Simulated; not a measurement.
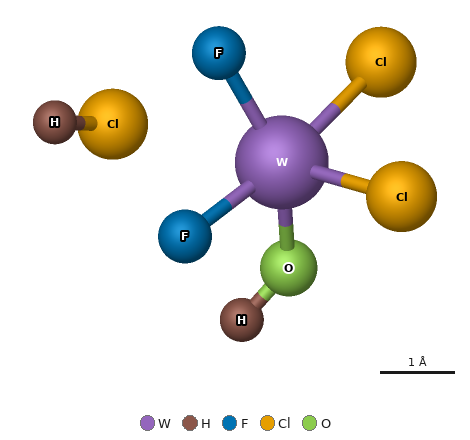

Figure 1. The input geometry (ball-and-stick view, seen at a tilt). Sticks mark near contacts.

Molecular dynamics, with input and output: WH$_{2}$Cl$_{3}$OF$_{2}$ (part 1 of 3)

WH$_{2}$Cl$_{3}$OF$_{2}$, multiplicity 2, computed with UKS PBE/def2-SVP.

It belongs to a series of runs on one base structure; here: dynamics from the highest image of the converged band.

Input file:
```yaml
crystal:
  periodic: [false, false, false]
  atoms:
    - { symbol: W, position_ang: [-0.182264, -0.1383, -0.180006] }
    - { symbol: H, position_ang: [0.787403, 0.790522, 2.749681] }
    - { symbol: F, position_ang: [1.726399, -0.138701, 0.167276] }
    - { symbol: F, position_ang: [-0.069437, 1.68641, 0.223715] }
    - { symbol: Cl, position_ang: [-2.509331, -0.01006, -0.323179] }
    - { symbol: O, position_ang: [-0.190371, -1.942903, 0.301661] }
    - { symbol: H, position_ang: [0.437246, -2.455349, 0.844668] }
    - { symbol: Cl, position_ang: [0.127229, -0.207994, -2.43256] }
    - { symbol: Cl, position_ang: [-0.285275, 0.049274, 2.741046] }
magnetization:
  spin_polarized: true
  initial_magnetization: 1
basis:
  gaussian: { orbitals: def2-SVP }
hamiltonian:
  xc: pbe
md:
  timestep: 0.5
  n_steps: 200
  ensemble: nve
  temperature: 100.0
  initial_velocities: maxwell_boltzmann
  seed: 6086
```

Machine: 4 threads of Arm Neoverse V1, 24 GiB of memory available, shared host.

Run as:
```bash
dft run input.yaml --threads 4 --pin off --max-ram 5120MiB --backend cpu --events-out ev --progress --plain --runs-dir out
```

Log:
```
Engine: dft, aarch64-unknown-linux-gnu
Functional definition: PBE
  parameter kappa = 0.804
  parameter beta = 0.06672455060314922
  exchange = pbe_x(kappa = kappa, mu = beta*pi^2/3)
  correlation = pbe_c(beta = beta)
1447 factors; their error is unknown
mean field evaluation 1: about -46864.8990 eV, gradient 5.2e1 eV
mean field evaluation 2: about -46621.0232 eV, gradient 2.3e2 eV
mean field evaluation 4: about -46871.8948 eV, gradient 2.7e1 eV
mean field evaluation 8: about -46874.4202 eV, gradient 4.6e-1 eV
mean field evaluation 16: about -46874.3348 eV, gradient 1.3e-3 eV
mean field evaluation 32: about -46874.3262 eV, gradient 9.0e-1 eV
mean field -46874.33481197 eV, -1722.6000317745 hartree, gradient 3.2e-5 eV, S^2 0.753224; 4 other end points of the search recorded, 0 dependent functions left out
the calculation of the forces begins
reference -46874.33488284 eV, -1722.6000343790 hartree; 47, 46 occupied and 91, 92 virtual orbitals, 1447 factors
md step     0: t =     0.00 fs  T =   100.0 K  F+E_penalty+E_count = -46874.33481197 eV  E_kin = 0.090482 eV  conserved = -46874.24432997 eV  (88 SCF iters)
these checks for a lower state are left out or cut short: starts, cluster_reference, orbital_swaps, neighbouring_geometries, increment
1447 factors; their error is unknown
mean field -46874.33386680 eV, -1722.5999970402 hartree, gradient 1.9e-5 eV, S^2 0.753238; 0 other end points of the search recorded, 0 dependent functions left out
the calculation of the forces begins
reference -46874.33393768 eV, -1722.5999996452 hartree; 47, 46 occupied and 91, 92 virtual orbitals, 1447 factors
md step     1: t =     0.50 fs  T =    99.0 K  F+E_penalty+E_count = -46874.33386680 eV  E_kin = 0.089567 eV  conserved = -46874.24429944 eV  (39 SCF iters)
[... from here on the SCF iterations and repeated set-up lines of each step are left out, up to the last step ...]
md step     2: t =     1.00 fs  T =    96.3 K  F+E_penalty+E_count = -46874.33137751 eV  E_kin = 0.087151 eV  conserved = -46874.24422646 eV  (39 SCF iters)
md step     3: t =     1.50 fs  T =    93.2 K  F+E_penalty+E_count = -46874.32845839 eV  E_kin = 0.084311 eV  conserved = -46874.24414696 eV  (39 SCF iters)
md step     4: t =     2.00 fs  T =    90.9 K  F+E_penalty+E_count = -46874.32631884 eV  E_kin = 0.082215 eV  conserved = -46874.24410419 eV  (39 SCF iters)
md step     5: t =     2.50 fs  T =    90.1 K  F+E_penalty+E_count = -46874.32560846 eV  E_kin = 0.081487 eV  conserved = -46874.24412187 eV  (38 SCF iters)
md step     6: t =     3.00 fs  T =    90.5 K  F+E_penalty+E_count = -46874.32606028 eV  E_kin = 0.081872 eV  conserved = -46874.24418826 eV  (39 SCF iters)
md step     7: t =     3.50 fs  T =    91.1 K  F+E_penalty+E_count = -46874.32666571 eV  E_kin = 0.082401 eV  conserved = -46874.24426456 eV  (39 SCF iters)
md step     8: t =     4.00 fs  T =    90.6 K  F+E_penalty+E_count = -46874.32625725 eV  E_kin = 0.081946 eV  conserved = -46874.24431087 eV  (39 SCF iters)
md step     9: t =     4.50 fs  T =    88.2 K  F+E_penalty+E_count = -46874.32412227 eV  E_kin = 0.079815 eV  conserved = -46874.24430709 eV  (39 SCF iters)
md step    10: t =     5.00 fs  T =    84.1 K  F+E_penalty+E_count = -46874.32031642 eV  E_kin = 0.076057 eV  conserved = -46874.24425987 eV  (39 SCF iters)
md step    11: t =     5.50 fs  T =    78.9 K  F+E_penalty+E_count = -46874.31557369 eV  E_kin = 0.071380 eV  conserved = -46874.24419321 eV  (39 SCF iters)
md step    12: t =     6.00 fs  T =    73.8 K  F+E_penalty+E_count = -46874.31093740 eV  E_kin = 0.066802 eV  conserved = -46874.24413571 eV  (39 SCF iters)
md step    13: t =     6.50 fs  T =    69.9 K  F+E_penalty+E_count = -46874.30731414 eV  E_kin = 0.063205 eV  conserved = -46874.24410906 eV  (39 SCF iters)
md step    14: t =     7.00 fs  T =    67.4 K  F+E_penalty+E_count = -46874.30512719 eV  E_kin = 0.061005 eV  conserved = -46874.24412227 eV  (40 SCF iters)
md step    15: t =     7.50 fs  T =    66.3 K  F+E_penalty+E_count = -46874.30417082 eV  E_kin = 0.060001 eV  conserved = -46874.24416979 eV  (39 SCF iters)
md step    16: t =     8.00 fs  T =    65.7 K  F+E_penalty+E_count = -46874.30370071 eV  E_kin = 0.059468 eV  conserved = -46874.24423263 eV  (39 SCF iters)
md step    17: t =     8.50 fs  T =    64.6 K  F+E_penalty+E_count = -46874.30273843 eV  E_kin = 0.058455 eV  conserved = -46874.24428348 eV  (39 SCF iters)
md step    18: t =     9.00 fs  T =    62.1 K  F+E_penalty+E_count = -46874.30050239 eV  E_kin = 0.056206 eV  conserved = -46874.24429656 eV  (40 SCF iters)
md step    19: t =     9.50 fs  T =    58.1 K  F+E_penalty+E_count = -46874.29680540 eV  E_kin = 0.052545 eV  conserved = -46874.24426076 eV  (40 SCF iters)
md step    20: t =    10.00 fs  T =    53.1 K  F+E_penalty+E_count = -46874.29221649 eV  E_kin = 0.048027 eV  conserved = -46874.24418943 eV  (40 SCF iters)
md step    21: t =    10.50 fs  T =    48.3 K  F+E_penalty+E_count = -46874.28784259 eV  E_kin = 0.043724 eV  conserved = -46874.24411821 eV  (40 SCF iters)
md step    22: t =    11.00 fs  T =    45.0 K  F+E_penalty+E_count = -46874.28477796 eV  E_kin = 0.040691 eV  conserved = -46874.24408662 eV  (40 SCF iters)
md step    23: t =    11.50 fs  T =    43.5 K  F+E_penalty+E_count = -46874.28350703 eV  E_kin = 0.039395 eV  conserved = -46874.24411226 eV  (40 SCF iters)
md step    24: t =    12.00 fs  T =    43.6 K  F+E_penalty+E_count = -46874.28363611 eV  E_kin = 0.039457 eV  conserved = -46874.24417927 eV  (40 SCF iters)
md step    25: t =    12.50 fs  T =    44.1 K  F+E_penalty+E_count = -46874.28413212 eV  E_kin = 0.039883 eV  conserved = -46874.24424891 eV  (41 SCF iters)
md step    26: t =    13.00 fs  T =    43.8 K  F+E_penalty+E_count = -46874.28390893 eV  E_kin = 0.039624 eV  conserved = -46874.24428465 eV  (41 SCF iters)
md step    27: t =    13.50 fs  T =    42.1 K  F+E_penalty+E_count = -46874.28239102 eV  E_kin = 0.038120 eV  conserved = -46874.24427152 eV  (40 SCF iters)
md step    28: t =    14.00 fs  T =    39.3 K  F+E_penalty+E_count = -46874.27975595 eV  E_kin = 0.035536 eV  conserved = -46874.24421959 eV  (41 SCF iters)
md step    29: t =    14.50 fs  T =    36.1 K  F+E_penalty+E_count = -46874.27679172 eV  E_kin = 0.032637 eV  conserved = -46874.24415427 eV  (41 SCF iters)
md step    30: t =    15.00 fs  T =    33.6 K  F+E_penalty+E_count = -46874.27450726 eV  E_kin = 0.030404 eV  conserved = -46874.24410341 eV  (40 SCF iters)
md step    31: t =    15.50 fs  T =    32.7 K  F+E_penalty+E_count = -46874.27369732 eV  E_kin = 0.029611 eV  conserved = -46874.24408636 eV  (41 SCF iters)
md step    32: t =    16.00 fs  T =    33.7 K  F+E_penalty+E_count = -46874.27462876 eV  E_kin = 0.030519 eV  conserved = -46874.24410958 eV  (40 SCF iters)
md step    33: t =    16.50 fs  T =    36.2 K  F+E_penalty+E_count = -46874.27693652 eV  E_kin = 0.032771 eV  conserved = -46874.24416520 eV  (40 SCF iters)
md step    34: t =    17.00 fs  T =    39.3 K  F+E_penalty+E_count = -46874.27975390 eV  E_kin = 0.035522 eV  conserved = -46874.24423212 eV  (39 SCF iters)
md step    35: t =    17.50 fs  T =    41.7 K  F+E_penalty+E_count = -46874.28204644 eV  E_kin = 0.037764 eV  conserved = -46874.24428244 eV  (40 SCF iters)
md step    36: t =    18.00 fs  T =    42.8 K  F+E_penalty+E_count = -46874.28305049 eV  E_kin = 0.038759 eV  conserved = -46874.24429136 eV  (40 SCF iters)
md step    37: t =    18.50 fs  T =    42.4 K  F+E_penalty+E_count = -46874.28265254 eV  E_kin = 0.038402 eV  conserved = -46874.24425028 eV  (40 SCF iters)
md step    38: t =    19.00 fs  T =    41.3 K  F+E_penalty+E_count = -46874.28150938 eV  E_kin = 0.037334 eV  conserved = -46874.24417583 eV  (40 SCF iters)
md step    39: t =    19.50 fs  T =    40.5 K  F+E_penalty+E_count = -46874.28077940 eV  E_kin = 0.036673 eV  conserved = -46874.24410612 eV  (40 SCF iters)
md step    40: t =    20.00 fs  T =    41.4 K  F+E_penalty+E_count = -46874.28153581 eV  E_kin = 0.037455 eV  conserved = -46874.24408064 eV  (38 SCF iters)
md step    41: t =    20.50 fs  T =    44.3 K  F+E_penalty+E_count = -46874.28416801 eV  E_kin = 0.040053 eV  conserved = -46874.24411528 eV  (39 SCF iters)
md step    42: t =    21.00 fs  T =    48.6 K  F+E_penalty+E_count = -46874.28814335 eV  E_kin = 0.043952 eV  conserved = -46874.24419167 eV  (38 SCF iters)
md step    43: t =    21.50 fs  T =    53.1 K  F+E_penalty+E_count = -46874.29228806 eV  E_kin = 0.048019 eV  conserved = -46874.24426887 eV  (91 SCF iters)
md step    44: t =    22.00 fs  T =    56.5 K  F+E_penalty+E_count = -46874.29540527 eV  E_kin = 0.051095 eV  conserved = -46874.24430988 eV  (40 SCF iters)
md step    45: t =    22.50 fs  T =    58.1 K  F+E_penalty+E_count = -46874.29684837 eV  E_kin = 0.052548 eV  conserved = -46874.24430001 eV  (39 SCF iters)
md step    46: t =    23.00 fs  T =    58.0 K  F+E_penalty+E_count = -46874.29675928 eV  E_kin = 0.052510 eV  conserved = -46874.24424932 eV  (39 SCF iters)
md step    47: t =    23.50 fs  T =    57.2 K  F+E_penalty+E_count = -46874.29592005 eV  E_kin = 0.051736 eV  conserved = -46874.24418368 eV  (39 SCF iters)
md step    48: t =    24.00 fs  T =    56.6 K  F+E_penalty+E_count = -46874.29535648 eV  E_kin = 0.051225 eV  conserved = -46874.24413110 eV  (38 SCF iters)
md step    49: t =    24.50 fs  T =    57.2 K  F+E_penalty+E_count = -46874.29589702 eV  E_kin = 0.051785 eV  conserved = -46874.24411162 eV  (38 SCF iters)
md step    50: t =    25.00 fs  T =    59.4 K  F+E_penalty+E_count = -46874.29784873 eV  E_kin = 0.053716 eV  conserved = -46874.24413249 eV  (38 SCF iters)
md step    51: t =    25.50 fs  T =    62.7 K  F+E_penalty+E_count = -46874.30088115 eV  E_kin = 0.056695 eV  conserved = -46874.24418607 eV  (38 SCF iters)
md step    52: t =    26.00 fs  T =    66.2 K  F+E_penalty+E_count = -46874.30414910 eV  E_kin = 0.059898 eV  conserved = -46874.24425159 eV  (38 SCF iters)
md step    53: t =    26.50 fs  T =    68.9 K  F+E_penalty+E_count = -46874.30662497 eV  E_kin = 0.062324 eV  conserved = -46874.24430069 eV  (38 SCF iters)
md step    54: t =    27.00 fs  T =    69.9 K  F+E_penalty+E_count = -46874.30754363 eV  E_kin = 0.063235 eV  conserved = -46874.24430843 eV  (38 SCF iters)
md step    55: t =    27.50 fs  T =    69.1 K  F+E_penalty+E_count = -46874.30678506 eV  E_kin = 0.062518 eV  conserved = -46874.24426693 eV  (38 SCF iters)
md step    56: t =    28.00 fs  T =    67.2 K  F+E_penalty+E_count = -46874.30498567 eV  E_kin = 0.060791 eV  conserved = -46874.24419437 eV  (38 SCF iters)
md step    57: t =    28.50 fs  T =    65.3 K  F+E_penalty+E_count = -46874.30325095 eV  E_kin = 0.059121 eV  conserved = -46874.24412970 eV  (38 SCF iters)
md step    58: t =    29.00 fs  T =    64.6 K  F+E_penalty+E_count = -46874.30256149 eV  E_kin = 0.058451 eV  conserved = -46874.24411080 eV  (38 SCF iters)
md step    59: t =    29.50 fs  T =    65.3 K  F+E_penalty+E_count = -46874.30320337 eV  E_kin = 0.059054 eV  conserved = -46874.24414928 eV  (38 SCF iters)
md step    60: t =    30.00 fs  T =    66.7 K  F+E_penalty+E_count = -46874.30459490 eV  E_kin = 0.060373 eV  conserved = -46874.24422230 eV  (38 SCF iters)
md step    61: t =    30.50 fs  T =    67.8 K  F+E_penalty+E_count = -46874.30563127 eV  E_kin = 0.061343 eV  conserved = -46874.24428794 eV  (38 SCF iters)
md step    62: t =    31.00 fs  T =    67.4 K  F+E_penalty+E_count = -46874.30531664 eV  E_kin = 0.061005 eV  conserved = -46874.24431211 eV  (38 SCF iters)
md step    63: t =    31.50 fs  T =    65.2 K  F+E_penalty+E_count = -46874.30328797 eV  E_kin = 0.059002 eV  conserved = -46874.24428566 eV  (38 SCF iters)
md step    64: t =    32.00 fs  T =    61.6 K  F+E_penalty+E_count = -46874.29996410 eV  E_kin = 0.055740 eV  conserved = -46874.24422431 eV  (38 SCF iters)
md step    65: t =    32.50 fs  T =    57.6 K  F+E_penalty+E_count = -46874.29630999 eV  E_kin = 0.052153 eV  conserved = -46874.24415679 eV  (38 SCF iters)
md step    66: t =    33.00 fs  T =    54.5 K  F+E_penalty+E_count = -46874.29339068 eV  E_kin = 0.049280 eV  conserved = -46874.24411111 eV  (38 SCF iters)
md step    67: t =    33.50 fs  T =    52.9 K  F+E_penalty+E_count = -46874.29192805 eV  E_kin = 0.047823 eV  conserved = -46874.24410489 eV  (38 SCF iters)
md step    68: t =    34.00 fs  T =    52.9 K  F+E_penalty+E_count = -46874.29201921 eV  E_kin = 0.047879 eV  conserved = -46874.24414063 eV  (38 SCF iters)
md step    69: t =    34.50 fs  T =    54.0 K  F+E_penalty+E_count = -46874.29309698 eV  E_kin = 0.048892 eV  conserved = -46874.24420504 eV  (38 SCF iters)
md step    70: t =    35.00 fs  T =    55.1 K  F+E_penalty+E_count = -46874.29414460 eV  E_kin = 0.049873 eV  conserved = -46874.24427205 eV  (38 SCF iters)
md step    71: t =    35.50 fs  T =    55.0 K  F+E_penalty+E_count = -46874.29411076 eV  E_kin = 0.049800 eV  conserved = -46874.24431083 eV  (39 SCF iters)
md step    72: t =    36.00 fs  T =    53.2 K  F+E_penalty+E_count = -46874.29239260 eV  E_kin = 0.048094 eV  conserved = -46874.24429863 eV  (39 SCF iters)
md step    73: t =    36.50 fs  T =    49.7 K  F+E_penalty+E_count = -46874.28918044 eV  E_kin = 0.044945 eV  conserved = -46874.24423550 eV  (38 SCF iters)
md step    74: t =    37.00 fs  T =    45.6 K  F+E_penalty+E_count = -46874.28544715 eV  E_kin = 0.041297 eV  conserved = -46874.24414984 eV  (38 SCF iters)
md step    75: t =    37.50 fs  T =    42.5 K  F+E_penalty+E_count = -46874.28250348 eV  E_kin = 0.038416 eV  conserved = -46874.24408726 eV  (39 SCF iters)
md step    76: t =    38.00 fs  T =    41.1 K  F+E_penalty+E_count = -46874.28130309 eV  E_kin = 0.037220 eV  conserved = -46874.24408348 eV  (39 SCF iters)
md step    77: t =    38.50 fs  T =    41.7 K  F+E_penalty+E_count = -46874.28190397 eV  E_kin = 0.037764 eV  conserved = -46874.24414015 eV  (39 SCF iters)
md step    78: t =    39.00 fs  T =    43.3 K  F+E_penalty+E_count = -46874.28344273 eV  E_kin = 0.039219 eV  conserved = -46874.24422374 eV  (40 SCF iters)
md step    79: t =    39.50 fs  T =    44.6 K  F+E_penalty+E_count = -46874.28463856 eV  E_kin = 0.040350 eV  conserved = -46874.24428835 eV  (41 SCF iters)
md step    80: t =    40.00 fs  T =    44.4 K  F+E_penalty+E_count = -46874.28449105 eV  E_kin = 0.040188 eV  conserved = -46874.24430342 eV  (41 SCF iters)
md step    81: t =    40.50 fs  T =    42.5 K  F+E_penalty+E_count = -46874.28275571 eV  E_kin = 0.038489 eV  conserved = -46874.24426699 eV  (41 SCF iters)
md step    82: t =    41.00 fs  T =    39.6 K  F+E_penalty+E_count = -46874.27998807 eV  E_kin = 0.035787 eV  conserved = -46874.24420075 eV  (41 SCF iters)
md step    83: t =    41.50 fs  T =    36.6 K  F+E_penalty+E_count = -46874.27721775 eV  E_kin = 0.033082 eV  conserved = -46874.24413546 eV  (41 SCF iters)
md step    84: t =    42.00 fs  T =    34.7 K  F+E_penalty+E_count = -46874.27546611 eV  E_kin = 0.031368 eV  conserved = -46874.24409819 eV  (41 SCF iters)
md step    85: t =    42.50 fs  T =    34.5 K  F+E_penalty+E_count = -46874.27531912 eV  E_kin = 0.031216 eV  conserved = -46874.24410332 eV  (39 SCF iters)
md step    86: t =    43.00 fs  T =    36.0 K  F+E_penalty+E_count = -46874.27669833 eV  E_kin = 0.032550 eV  conserved = -46874.24414880 eV  (41 SCF iters)
md step    87: t =    43.50 fs  T =    38.3 K  F+E_penalty+E_count = -46874.27889262 eV  E_kin = 0.034676 eV  conserved = -46874.24421699 eV  (38 SCF iters)
md step    88: t =    44.00 fs  T =    40.4 K  F+E_penalty+E_count = -46874.28084158 eV  E_kin = 0.036563 eV  conserved = -46874.24427906 eV  (39 SCF iters)
md step    89: t =    44.50 fs  T =    41.2 K  F+E_penalty+E_count = -46874.28159136 eV  E_kin = 0.037286 eV  conserved = -46874.24430509 eV  (39 SCF iters)
```

The PBE/def2-SVP dynamics run behind this (9 atoms in its input) took 14 min of wall time on 4 threads of Arm Neoverse V1. The machine was shared with other jobs. The program was a development build.
